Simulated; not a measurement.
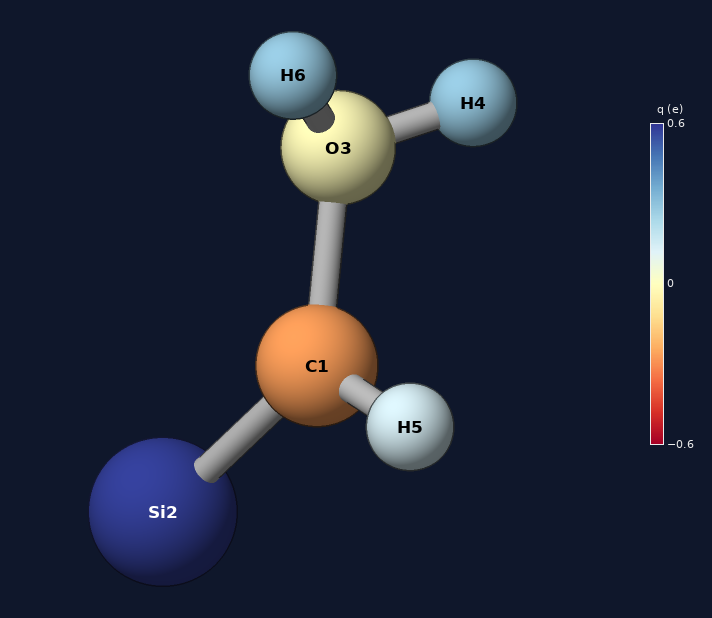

Atoms are coloured by their Mulliken charges. The species has charge +1 and is a spin singlet. The geometry was computed by an optimisation with PBE-D4/def2-SVP. No frequency run is at hand to confirm it as a minimum. Method: RKS PBE-D4/def2-SVP.

Give the Mulliken charges atom by atom.

```
atom  value (e)
  C1      −0.27
 Si2       0.58
  O3      −0.02
  H4       0.28
  H5       0.14
  H6       0.28
```

Mulliken values depend strongly on the basis set and can even reverse the polarity of a bond.

The run behind this (6 atoms in its input) needed 7.5 s on 2 threads of Arm Neoverse V2. The host was shared with other jobs. The program was a development build.
